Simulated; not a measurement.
# Geometry relaxation of ThAgSe$_{2}$ (part 1 of 2)

ThAgSe$_{2}$ (R-3m, 4 atoms in the cell), computed with DFT PBEsol, scalar-relativistic, plane waves, PAW, no spin polarisation.

The structure was built on a prototype by a generator; it need not be a known phase. It belongs to a series of runs on one base structure; here: volume 36.024 Å³/atom. Figures and captions count atoms from 1; the log counts them from 0 in places.

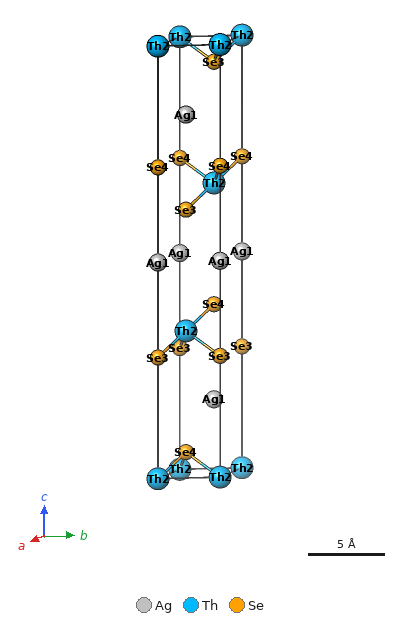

*The input geometry (ball-and-stick view of the cell 3 times as large as that of the calculation, set on its symmetry axes, seen slightly off an axis; atoms are numbered from 1 in the order of the input).*

## Results in brief

```csv
quantity,value
outcome,converged
space group (tolerance 0.01 Å),R-3m (166)
electrons treated,63
free energy,−31429.2456 eV
Fermi energy,7.059 eV
gap on the k-point mesh,none (metallic)
pressure,−1.15 GPa
final volume,144.10 Å³
largest force (length of the vector) at the end,0.005 eV/Å
final cell,"a = 9.809 Å, b = 9.809 Å, c = 9.809 Å, α = 24.63°, β = 24.63°, γ = 24.63°"
hardware,"4 threads of Arm Neoverse V1, 24 GiB of memory available, shared host"
wall time,13 s (CPU time 49 s)
peak memory,0.6 GiB
```

## Remarks

Spin–orbit coupling is left out, which matters for Th.

## The input
```yaml
crystal:
  lattice:
    - [2.077908164, 1.1996808378, 9.6341561522]
    - [-2.077908164, 1.1996808378, 9.6341561522]
    - [0.0, -2.3993616757, 9.6341561522]
  atoms:
    - { symbol: Ag, position: [0.5, 0.5, 0.5] }
    - { symbol: Th, position: [0.0, 0.0, 0.0] }
    - { symbol: Se, position: [0.2802642895, 0.2802642895, 0.2802642895] }
    - { symbol: Se, position: [0.7197357105, 0.7197357105, 0.7197357105] }
basis:
  ecutwfc: 420
  ecutrho_ratio: 4
kpoints:
  mp_grid: { grid: [6, 6, 6] }
hamiltonian:
  xc: pbesol
scf:
  occupations: { method: gaussian, width: 0.05 }
output:
  forces: true
  stress: true
  eigenvalues: true
relax:
  f_tol: 0.04
  max_steps: 40
  cell: { stress_tol: 0.4, fix: [volume] }
```

Run as:
```bash
dft run input.yaml --threads 4 --pin off --max-ram 4096MiB --backend cpu --events-out ev --progress --plain --runs-dir out
```

## What the program printed
```
basis.fft_grid_basis auto: the FFT boxes are laid along the combinations [[1, 0, -1], [0, 1, -1], [0, 0, 1]] of the cell's own vectors, 4.156, 4.156 and 9.928 Å long. The dense box has 30×30×72 points. Along the cell's own vectors, as sized, it would have 72×72×72, 5.76 times as many. Of the 12 symmetry operations that the crystal satisfies within crystal.symmetry.tolerance (time reversal apart; of a slab, those that keep its plane) the dense box along the cell's own vectors carries 12, and the one as laid loses 8 of those. basis.fft_grid_basis: typed keeps the cell's own vectors: state it where this run's energies or levels are differenced outside the engine with another run's, or held beside a run that keeps those vectors.
Engine: dft, aarch64-unknown-linux-gnu
Pseudopotentials: kind: paw
Pseudopotential: Ag, paw, valence charge 19, recommended cutoff 420 eV (normal), Ag.paw
Pseudopotential: Th, paw, valence charge 12, recommended cutoff 420 eV (normal), Th.paw
Pseudopotential: Se, paw, valence charge 16, recommended cutoff 420 eV (normal), Se.paw
Functional definition: PBEsol
  exchange = pbesol_x
  correlation = pbesol_c
Crystal: 4 atoms, lattice volume = 144.098 Å³
Basis set: ecut = 420 eV, 2787 PW (Γ), FFT grids on a1−a3, a2−a3, a3, exchange–correlation on 60×60×144 points (8 copies of the dense FFT grid, shifted against one another)
Bands: 38, of which v1, the nominal top of the filled ones, is band 32 counted from 1 (31 counted from 0)
Symmetry: 12 space group operations
Space group: R-3m (ITA 166), of the structure as read, at distance tolerance 5.2e-5 Å
k-points: 32 of 216
Non-local potential: Ag, projectors of the file, l = 0: 3, l = 1: 2, l = 2: 2, l = 3: 1
Non-local potential: Th, projectors of the file, l = 0: 3, l = 1: 2, l = 2: 2, l = 3: 3
Non-local potential: Se, projectors of the file, l = 0: 2, l = 1: 2, l = 2: 3, l = 3: 1
PAW form: soft (Blöchl's): semilocal exchange-correlation on the pseudo side does not see the compensation charge
PAW frozen core: Ag, regenerated for the run's functional, and the local potential with it (the file was generated under x = pbe(κ = 0.804, μ = 0.2195149727645171), c = pbe(β = 0.06672455060314922))
PAW frozen core: Th, regenerated for the run's functional, and the local potential with it (the file was generated under x = pbe(κ = 0.804, μ = 0.2195149727645171), c = pbe(β = 0.06672455060314922))
PAW frozen core: Se, regenerated for the run's functional, and the local potential with it (the file was generated under x = pbe(κ = 0.804, μ = 0.2195149727645171), c = pbe(β = 0.06672455060314922))
PAW one-centre angular grid: Ag, 590 points (default); XC on 64 Gauss nodes
PAW one-centre angular grid: Th, 590 points (default); XC on 64 Gauss nodes
PAW one-centre angular grid: Se, 590 points (default); XC on 64 Gauss nodes
Initial density: superposition of atomic densities (neutral atoms: chi_scale 0, normalization atom), corrected by the library's trained network
Initial wavefunctions: pseudopotential atomic-orbital guess
Functional: x = pbesol(κ = 0.804, μ = 0.12345679012345678), c = pbesol(β = 0.046)
SCF iter   1: F=—  HF=-31429.199139 eV  |F-HF|=—  |Δ(HF+E_count)|=         —  Δρ=3.51e-3  dr2=2.76e-2  ethr=1.77e-3  ⟨swp⟩=5.7  Hψ=4000  notcnv=0
preconditioner: auto → LDOS  [insulator: Δε(μ)=0.055 eV  Ē_g=8.449 eV  σ=0.050 eV  W_gap=0.57  n_scr=36 (ndim 8)  ℏωp=17.8 eV  f_vac=0.154  D(μ)=1.06/eV (n_scr^D=2)  ε∞_Penn≈5.4  β→1.0]
SCF iter   2: F=—  HF=-31429.214215 eV  |F-HF|=—  |Δ(HF+E_count)|=   1.51e-2  Δρ=5.15e-3  dr2=8.70e-2  ethr=4.39e-5  ⟨swp⟩=2.2  Hψ=2628  notcnv=0  defer=65
SCF iter   3: F=—  HF=-31429.195736 eV  |F-HF|=—  |Δ(HF+E_count)|=   1.85e-2  Δρ=8.94e-4  dr2=3.67e-3  ethr=4.39e-5  ⟨swp⟩=3.1  Hψ=2344  notcnv=0  defer=65
SCF iter   4: F=—  HF=-31429.195205 eV  |F-HF|=—  |Δ(HF+E_count)|=   5.31e-4  Δρ=6.40e-4  dr2=7.11e-4  ethr=5.83e-6  ⟨swp⟩=2.2  Hψ=1810  notcnv=0  defer=65
SCF iter   5: F=—  HF=-31429.195025 eV  |F-HF|=—  |Δ(HF+E_count)|=   1.80e-4  Δρ=8.67e-5  dr2=2.75e-5  ethr=1.13e-6  ⟨swp⟩=2.0  Hψ=2136  notcnv=0  defer=65
SCF iter   6: F=—  HF=-31429.195012 eV  |F-HF|=—  |Δ(HF+E_count)|=   1.30e-5  Δρ=3.35e-5  dr2=3.62e-6  ethr=4.37e-8  ⟨swp⟩=2.0  Hψ=1769  notcnv=0  defer=52
SCF iter   7: F=—  HF=-31429.195012 eV  |F-HF|=—  |Δ(HF+E_count)|=   4.92e-7  Δρ=8.65e-6  dr2=1.48e-7  ethr=5.74e-9  ⟨swp⟩=2.0  Hψ=1532  notcnv=0  defer=52
SCF iter   8: F=-31429.195012 eV  HF=-31429.195012 eV  |F-HF|=9.06e-10  |Δ(HF+E_count)|=   1.26e-7  Δρ=2.44e-6  dr2=1.15e-8  ethr=1.59e-10  ⟨swp⟩=8.6  Hψ=4726  notcnv=0
SCF 1 converged in 8 iterations: F = -31429.195012 eV  dr2 = 1.15e-8
  greatest PAW one-centre occupation: 1.001 electrons in one spin orbital (limit 2), on the Ag atom at site 0 (counted from 0), in its partial waves of l = 0
relax step   1: F+E_penalty+E_count = -31429.19501231 eV  Δ(F+E_penalty+E_count) = +0.000e0 eV  max|allowed force component| = 5.216e-1 eV/Å  Δτ_max = 0.0000 Å  P = +1.019 GPa  Ω = 144.098 Å³  fix = [volume]  reactions: volume +1.019 GPa  (8 SCF iters, dr2 threshold 1.00e-7 eV, accepted)
Initial density: handed on by an earlier stage of this run
Initial wavefunctions: those handed on with the density
iter 1 solved again at ethr=1.35e-4 eV; its pass at ethr=3.10e-3 eV (dr2=8.48e-2 eV) is discarded
SCF iter   1: F=—  HF=-31429.253372 eV  |F-HF|=—  |Δ(HF+E_count)|=         —  Δρ=7.88e-3  dr2=9.38e-2  ethr=1.35e-4  ⟨swp⟩=1.0  Hψ=5769  notcnv=0
preconditioner: auto → LDOS  [insulator: Δε(μ)=0.100 eV  Ē_g=8.293 eV  σ=0.050 eV  W_gap=0.84  n_scr=36 (ndim 8)  ℏωp=17.8 eV  f_vac=0.115  D(μ)=0.51/eV (n_scr^D=2)  ε∞_Penn≈5.6  β→1.0]
SCF iter   2: F=—  HF=-31429.249966 eV  |F-HF|=—  |Δ(HF+E_count)|=   3.41e-3  Δρ=5.39e-3  dr2=1.08e-1  ethr=1.35e-4  ⟨swp⟩=3.2  Hψ=2478  notcnv=0
SCF iter   3: F=—  HF=-31429.221524 eV  |F-HF|=—  |Δ(HF+E_count)|=   2.84e-2  Δρ=9.18e-4  dr2=5.38e-3  ethr=1.35e-4  ⟨swp⟩=2.5  Hψ=2052  notcnv=0  defer=63
SCF iter   4: F=—  HF=-31429.221062 eV  |F-HF|=—  |Δ(HF+E_count)|=   4.62e-4  Δρ=5.27e-4  dr2=1.22e-3  ethr=8.54e-6  ⟨swp⟩=2.0  Hψ=1765  notcnv=0  defer=63
SCF iter   5: F=—  HF=-31429.220889 eV  |F-HF|=—  |Δ(HF+E_count)|=   1.73e-4  Δρ=1.55e-4  dr2=7.79e-5  ethr=1.93e-6  ⟨swp⟩=2.0  Hψ=1521  notcnv=0  defer=63
SCF iter   6: F=—  HF=-31429.220885 eV  |F-HF|=—  |Δ(HF+E_count)|=   3.28e-6  Δρ=5.85e-5  dr2=5.39e-6  ethr=1.24e-7  ⟨swp⟩=2.0  Hψ=1568  notcnv=0  defer=63
SCF iter   7: F=-31429.220885 eV  HF=-31429.220885 eV  |F-HF|=1.98e-7  |Δ(HF+E_count)|=   3.09e-7  Δρ=1.64e-5  dr2=2.91e-7  ethr=6.35e-10  ⟨swp⟩=8.0  Hψ=6255  notcnv=0
SCF 2 converged in 7 iterations: F = -31429.220885 eV  dr2 = 2.91e-7
relax step   2: F+E_penalty+E_count = -31429.22088472 eV  Δ(F+E_penalty+E_count) = -2.587e-2 eV  max|allowed force component| = 3.021e-1 eV/Å  Δτ_max = 0.1296 Å  P = -1.939 GPa  Ω = 144.098 Å³  energy of the carried Pulay correction = +9.589e-17 eV  fix = [volume]  reactions: volume -1.939 GPa  (7 SCF iters, dr2 threshold 4.00e-7 eV, accepted)
Basis set: ecut = 420 eV, 2797 PW (Γ), FFT grids on a1−a3, a2−a3, a3, exchange–correlation on 60×60×144 points (8 copies of the dense FFT grid, shifted against one another)
iter 1 solved again at ethr=2.29e-5 eV; its pass at ethr=3.10e-3 eV (dr2=1.44e-2 eV) is discarded
SCF iter   1: F=—  HF=-31429.250197 eV  |F-HF|=—  |Δ(HF+E_count)|=         —  Δρ=2.91e-3  dr2=1.46e-2  ethr=2.29e-5  ⟨swp⟩=1.9  Hψ=6481  notcnv=0
preconditioner: auto → LDOS  [insulator: Δε(μ)=0.072 eV  Ē_g=8.352 eV  σ=0.050 eV  W_gap=0.69  n_scr=36 (ndim 8)  ℏωp=17.8 eV  f_vac=0.122  D(μ)=0.86/eV (n_scr^D=2)  ε∞_Penn≈5.5  β→1.0]
SCF iter   2: F=—  HF=-31429.249816 eV  |F-HF|=—  |Δ(HF+E_count)|=   3.81e-4  Δρ=2.09e-3  dr2=1.54e-2  ethr=2.29e-5  ⟨swp⟩=2.3  Hψ=2316  notcnv=0
SCF iter   3: F=—  HF=-31429.245845 eV  |F-HF|=—  |Δ(HF+E_count)|=   3.97e-3  Δρ=4.60e-4  dr2=1.32e-3  ethr=2.29e-5  ⟨swp⟩=2.0  Hψ=1856  notcnv=0
SCF iter   4: F=—  HF=-31429.245678 eV  |F-HF|=—  |Δ(HF+E_count)|=   1.67e-4  Δρ=1.84e-4  dr2=1.08e-4  ethr=2.10e-6  ⟨swp⟩=2.0  Hψ=1596  notcnv=0
SCF iter   5: F=—  HF=-31429.245660 eV  |F-HF|=—  |Δ(HF+E_count)|=   1.79e-5  Δρ=4.16e-5  dr2=2.57e-6  ethr=1.72e-7  ⟨swp⟩=2.0  Hψ=1601  notcnv=0
SCF iter   6: F=-31429.245661 eV  HF=-31429.245661 eV  |F-HF|=2.80e-7  |Δ(HF+E_count)|=   8.68e-7  Δρ=1.50e-5  dr2=3.53e-7  ethr=6.35e-10  ⟨swp⟩=7.1  Hψ=5765  notcnv=0
SCF 3 converged in 6 iterations: F = -31429.245661 eV  dr2 = 3.53e-7
relax step   3: F+E_penalty+E_count = -31429.24566067 eV  Δ(F+E_penalty+E_count) = -2.478e-2 eV  max|allowed force component| = 5.253e-3 eV/Å  Δτ_max = 0.0442 Å  P = -1.153 GPa  Ω = 144.098 Å³  energy of the carried Pulay correction = -1.009e-17 eV  fix = [volume]  reactions: volume -1.153 GPa  (6 SCF iters, dr2 threshold 4.00e-7 eV, accepted)
Initial wavefunctions: pseudopotential atomic-orbital guess (no wavefunctions were taken with the density)
iter 1 solved again at ethr=2.33e-7 eV; its pass at ethr=3.10e-3 eV (dr2=1.47e-4 eV) is discarded
SCF iter   1: F=—  HF=-31429.245212 eV  |F-HF|=—  |Δ(HF+E_count)|=         —  Δρ=1.79e-4  dr2=1.41e-6  ethr=2.33e-7  ⟨swp⟩=3.9  Hψ=7201  notcnv=0
preconditioner: auto → LDOS  [insulator: Δε(μ)=0.072 eV  Ē_g=8.348 eV  σ=0.050 eV  W_gap=0.69  n_scr=36 (ndim 8)  ℏωp=17.8 eV  f_vac=0.123  D(μ)=0.82/eV (n_scr^D=2)  ε∞_Penn≈5.5  β→1.0]
SCF iter   2: F=—  HF=-31429.245649 eV  |F-HF|=—  |Δ(HF+E_count)|=   4.37e-4  Δρ=1.89e-5  dr2=5.37e-7  ethr=2.25e-9  ⟨swp⟩=2.0  Hψ=2229  notcnv=0
SCF iter   3: F=—  HF=-31429.245649 eV  |F-HF|=—  |Δ(HF+E_count)|=   4.87e-7  Δρ=1.57e-5  dr2=3.93e-7  ethr=8.52e-10  ⟨swp⟩=2.0  Hψ=2228  notcnv=0
SCF iter   4: F=—  HF=-31429.245649 eV  |F-HF|=—  |Δ(HF+E_count)|=   2.83e-7  Δρ=5.85e-6  dr2=3.93e-8  ethr=6.24e-10  ⟨swp⟩=2.0  Hψ=1586  notcnv=0
SCF iter   5: F=-31429.245649 eV  HF=-31429.245649 eV  |F-HF|=1.75e-10  |Δ(HF+E_count)|=   1.87e-8  Δρ=1.04e-6  dr2=2.30e-9  ethr=4.06e-12  ⟨swp⟩=3.7  Hψ=4999  notcnv=0
SCF 4 converged in 5 iterations: F = -31429.245649 eV  dr2 = 2.30e-9
relax step   4: F+E_penalty+E_count = -31429.24564885 eV  Δ(F+E_penalty+E_count) = +1.181e-5 eV  max|allowed force component| = 5.440e-3 eV/Å  Δτ_max = 0.0000 Å  P = -1.154 GPa  Ω = 144.098 Å³  fix = [volume]  reactions: volume -1.154 GPa  stress off target by 3.80e-1 GPa on what of the cell is left free  SCF on the basis re-selected at this cell (its energy is not comparable with the rows above)  (5 SCF iters)
```
